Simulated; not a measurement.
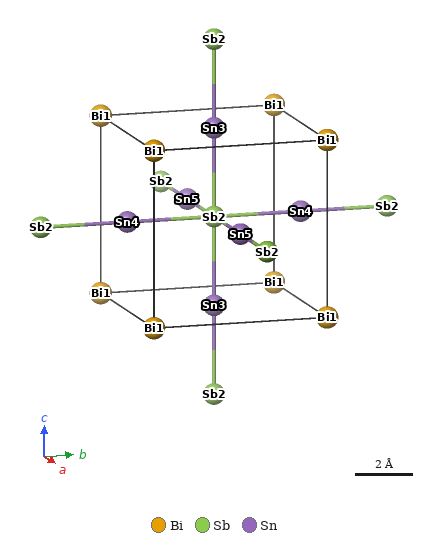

The structure as given in the input (ball-and-stick view of the cell of the calculation, seen slightly off an axis; bonded neighbours outside the cell are drawn too; atoms are numbered from 1 in the order of the input). An atom can appear more than once, as a periodic image.

Single-point calculation, with input and output: Sn3BiSb

The run: single-point calculation of Sn3BiSb (5 atoms in the cell). Method and program: DFT LDA, scalar-relativistic, plane waves, PAW, no spin polarisation.

Figures and captions count atoms from 1; the log counts them from 0 in places.

### The program's output
```
Engine: dft, aarch64-unknown-linux-gnu
Pseudopotentials: kind: paw
Pseudopotential: Bi, paw, valence charge 15, recommended cutoff 420 eV (normal), Bi.paw
Pseudopotential: Sb, paw, valence charge 15, recommended cutoff 420 eV (normal), Sb.paw
Pseudopotential: Sn, paw, valence charge 14, recommended cutoff 420 eV (normal), Sn.paw
Functional definition: SPW92
  exchange = slater_x
  correlation = pw_c
Crystal: 5 atoms, lattice volume = 262.144 Å³
Basis set: ecut = 420 eV, 5137 PW (Γ)
Bands: 44, of which v1, the nominal top of the filled ones, is band 36 counted from 1 (35 counted from 0)
Symmetry: 48 space group operations
Space group: Pm-3m (ITA 221), of the structure as read, at distance tolerance 6.4e-5 Å
k-points: 10 of 64
Non-local potential: Bi, projectors of the file, l = 0: 2, l = 1: 2, l = 2: 2, l = 3: 2
Non-local potential: Sb, projectors of the file, l = 0: 2, l = 1: 2, l = 2: 2, l = 3: 2
Non-local potential: Sn, projectors of the file, l = 0: 2, l = 1: 2, l = 2: 2, l = 3: 2
PAW form: soft (Blöchl's): semilocal exchange-correlation on the pseudo side does not see the compensation charge
PAW frozen core: Bi, regenerated for the run's functional, and the local potential with it (the file was generated under x = pbe(κ = 0.804, μ = 0.2195149727645171), c = pbe(β = 0.06672455060314922))
PAW frozen core: Sb, regenerated for the run's functional, and the local potential with it (the file was generated under x = pbe(κ = 0.804, μ = 0.2195149727645171), c = pbe(β = 0.06672455060314922))
PAW frozen core: Sn, regenerated for the run's functional, and the local potential with it (the file was generated under x = pbe(κ = 0.804, μ = 0.2195149727645171), c = pbe(β = 0.06672455060314922))
PAW one-centre angular grid: Bi, 590 points (default); XC on 64 Gauss nodes
PAW one-centre angular grid: Sb, 590 points (default); XC on 64 Gauss nodes
PAW one-centre angular grid: Sn, 590 points (default); XC on 64 Gauss nodes
Initial density: superposition of atomic densities (neutral atoms: chi_scale 0, normalization atom), corrected by the library's trained network
Initial wavefunctions: pseudopotential atomic-orbital guess
Functional: x = slater, c = lda
SCF iter   1: F=—  HF=-36054.385703 eV  |F-HF|=—  |Δ(HF+E_count)|=         —  Δρ=6.97e-3  dr2=6.03e-1  ethr=1.77e-3  ⟨swp⟩=8.4  Hψ=1985  notcnv=0
preconditioner: auto → LDOS  [insulator: Δε(μ)=0.068 eV  Ē_g=5.774 eV  σ=0.050 eV  W_gap=0.62  n_scr=56 (ndim 8)  ℏωp=10.8 eV  f_vac=0.029  D(μ)=5.80/eV (n_scr^D=32)  ε∞_Penn≈4.5  β→1.0]
SCF iter   2: F=—  HF=-36054.446251 eV  |F-HF|=—  |Δ(HF+E_count)|=   6.05e-2  Δρ=9.01e-3  dr2=1.44e0  ethr=8.38e-4  ⟨swp⟩=3.3  Hψ=736  notcnv=0  defer=17  recentre
SCF iter   3: F=—  HF=-36054.324765 eV  |F-HF|=—  |Δ(HF+E_count)|=   1.21e-1  Δρ=2.53e-3  dr2=9.71e-2  ethr=8.38e-4  ⟨swp⟩=2.9  Hψ=541  notcnv=0  defer=17
SCF iter   4: F=—  HF=-36054.317607 eV  |F-HF|=—  |Δ(HF+E_count)|=   7.16e-3  Δρ=5.27e-4  dr2=1.96e-3  ethr=1.35e-4  ⟨swp⟩=1.1  Hψ=498  notcnv=0  defer=17
SCF iter   5: F=—  HF=-36054.317424 eV  |F-HF|=—  |Δ(HF+E_count)|=   1.83e-4  Δρ=1.88e-4  dr2=4.46e-4  ethr=2.73e-6  ⟨swp⟩=1.8  Hψ=517  notcnv=0  defer=17
SCF iter   6: F=—  HF=-36054.317398 eV  |F-HF|=—  |Δ(HF+E_count)|=   2.58e-5  Δρ=6.31e-5  dr2=2.90e-5  ethr=6.20e-7  ⟨swp⟩=1.1  Hψ=425  notcnv=0  defer=17
SCF iter   7: F=—  HF=-36054.317365 eV  |F-HF|=—  |Δ(HF+E_count)|=   3.26e-5  Δρ=1.56e-5  dr2=3.93e-6  ethr=4.02e-8  ⟨swp⟩=2.1  Hψ=741  notcnv=0  defer=17
SCF iter   8: F=—  HF=-36054.317365 eV  |F-HF|=—  |Δ(HF+E_count)|=   2.77e-7  Δρ=4.94e-6  dr2=1.61e-7  ethr=5.46e-9  ⟨swp⟩=1.7  Hψ=440  notcnv=0  defer=17
SCF iter   9: F=-36054.317365 eV  HF=-36054.317365 eV  |F-HF|=6.72e-8  |Δ(HF+E_count)|=   1.47e-8  Δρ=2.47e-6  dr2=7.61e-8  ethr=1.39e-10  ⟨swp⟩=11.1  Hψ=1697  notcnv=0
SCF 1 converged in 9 iterations: F = -36054.317365 eV  dr2 = 7.61e-8
  greatest PAW one-centre occupation: 0.998 electrons in one spin orbital (limit 2), on the Sb atom at site 1 (counted from 0), in its partial waves of l = 2
SCF converged after 9 iterations
Free energy (F): -36054.317365 eV
Harris-Foulkes:  -36054.317365 eV  (|F-HF|=6.72e-8)
Internal energy: -36054.303169 eV  (E = F + TS)
E sigma→0 (E₀):  -36054.310267 eV
Entropy (-TS):   -0.014196 eV (-2.839 meV/atom)
Fermi energy:    3.822956 eV
--- Per-component energies (eV) ---
  E_band       = -995.199911
  E_kinetic    = 1053.786276
  E_local      = -8130.406224  (includes V_loc(G=0)·N_el)
  E_nonlocal   = 842.908177
  E_hartree    = 3797.468302
  E_xc         = -1414.262315
  E_vxc        = -522.434451  (∫ρ·V_xc dr)
  E_paw        = -26754.141183  (= ΣΔE_a)
  E_vpaw       = -1833.982506  (= ΣTr[D̂ρ^β])
  E_aug_tail   = -0.000537  (compensation charges beyond the density's cutoff)
  E_ewald      = -5451.484300
  E_core_change = 1.828633  (= ΣΔE_core)
  E_smearing   = -0.014196  (= −TS)
  E_closure    = 0.000000  (closes the sum)
  Σ components = -36054.317365   (vs F -36054.317365, Δ=0.00e0)
--- Forces (eV/Å), atoms counted from 1 ---
  atom   1  Bi    -0.00000000     0.00000000    -0.00000000
  atom   2  Sb     0.00000000    -0.00000000    -0.00000000
  atom   3  Sn     0.00000000     0.00000000    -0.00000000
  atom   4  Sn     0.00000000    -0.00000000     0.00000000
  atom   5  Sn     0.00000000     0.00000000     0.00000000
  max |Σ_I F_I| component: 2.41e-28 eV/Å
--- Stress (GPa, compression-positive) ---
       -6.398334       0.000000       0.000000
        0.000000      -6.398334       0.000000
       -0.000000       0.000000      -6.398334
  P = ⅓ Tr σ = -6.3983 GPa (-63.983 kbar)
--- Band table (eV; the first three rows and the last of 10) ---
  k-point 0: bands = ["-25.0981", "-25.0981", "-25.0840", "-25.0840", "-25.0840", "-18.6223", "-18.6223", "-18.6219", "-18.6219", "-18.6219", "-18.1657", "-18.1657", "-18.1618", "-18.1618", "-18.1618", "-18.1613", "-18.1426", "-18.1374", "-18.1374", "-18.1374", "-18.1294", "-18.1294", "-18.1284", "-18.1284", "-18.1284", "-6.3828", "-5.9884", "-2.7893", "-2.7893", "-1.8432", "0.4494", "0.4494", "0.4494", "3.2123", "3.2123", "3.2123", "4.4527", "4.4527", "4.4527", "5.5617", "5.5617", "5.5617", "7.8481", "7.8481"]
  k-point 1: bands = ["-25.0981", "-25.0978", "-25.0840", "-25.0840", "-25.0840", "-18.6223", "-18.6223", "-18.6219", "-18.6219", "-18.6219", "-18.1657", "-18.1651", "-18.1619", "-18.1619", "-18.1619", "-18.1618", "-18.1410", "-18.1374", "-18.1362", "-18.1362", "-18.1314", "-18.1298", "-18.1298", "-18.1294", "-18.1284", "-6.2988", "-5.9996", "-3.1161", "-2.7815", "-2.0833", "0.5280", "0.5280", "1.5413", "3.1202", "3.1202", "3.4604", "4.2105", "4.3251", "4.3251", "4.8174", "5.2510", "5.2510", "7.2379", "8.0061"]
  k-point 2: bands = ["-25.0981", "-25.0974", "-25.0840", "-25.0839", "-25.0839", "-18.6223", "-18.6223", "-18.6219", "-18.6219", "-18.6219", "-18.1656", "-18.1642", "-18.1628", "-18.1619", "-18.1619", "-18.1618", "-18.1382", "-18.1375", "-18.1348", "-18.1332", "-18.1332", "-18.1329", "-18.1329", "-18.1294", "-18.1284", "-6.1824", "-6.0363", "-3.4317", "-2.7736", "-2.1949", "0.6169", "0.6169", "2.9614", "2.9614", "3.1218", "3.5645", "4.0127", "4.4416", "4.4416", "4.7886", "4.7912", "4.8320", "4.8320", "8.2490"]
  k-point 9: bands = ["-25.0971", "-25.0971", "-25.0839", "-25.0839", "-25.0839", "-18.6223", "-18.6223", "-18.6219", "-18.6219", "-18.6219", "-18.1645", "-18.1645", "-18.1645", "-18.1634", "-18.1611", "-18.1611", "-18.1372", "-18.1372", "-18.1372", "-18.1320", "-18.1320", "-18.1320", "-18.1316", "-18.1316", "-18.1316", "-6.1526", "-5.6329", "-3.4133", "-3.4133", "-3.4133", "1.8946", "1.8946", "1.8946", "3.9513", "3.9513", "3.9513", "4.5339", "4.5339", "5.0794", "5.0874", "5.0874", "5.0874", "5.5340", "5.5340"]
```

This output came from the following input.

### Input file
```yaml
crystal:
  lattice:
    - [6.4, 0.0, 0.0]
    - [0.0, 6.4, 0.0]
    - [0.0, 0.0, 6.4]
  atoms:
    - { symbol: Bi, position: [0.0, 0.0, 0.0] }
    - { symbol: Sb, position: [0.5, 0.5, 0.5] }
    - { symbol: Sn, position: [0.5, 0.5, 0.0] }
    - { symbol: Sn, position: [0.5, 0.0, 0.5] }
    - { symbol: Sn, position: [0.0, 0.5, 0.5] }
basis:
  ecutwfc: 420
kpoints:
  mp_grid: { grid: [4, 4, 4] }
hamiltonian:
  xc: lda
scf:
  occupations: { method: gaussian, width: 0.05 }
output:
  forces: true
  stress: true
  eigenvalues: true
```

Launched with:
```bash
dft run input.yaml --threads 1 --pin off --max-ram 1228MiB --backend cpu --events-out ev --progress --plain --runs-dir out
```

### Key numbers

```tsv
quantity	value
outcome	converged
space group (tolerance 0.01 Å)	Pm-3m (221)
electrons treated	72
free energy	−36054.3174 eV
Fermi energy	3.823 eV
gap on the k-point mesh	none (metallic)
pressure	−6.40 GPa
largest force (length of the vector)	under 0.001 eV/Å
hardware	1 thread of Arm Neoverse V2, 128 GiB of memory available, shared host
wall time	7.9 s
peak memory	0.49 GiB
```

### Notes

Spin–orbit coupling is left out, which matters for Bi. The cell is under a tension of 6.4 GPa at this level, so it is not at its equilibrium volume.
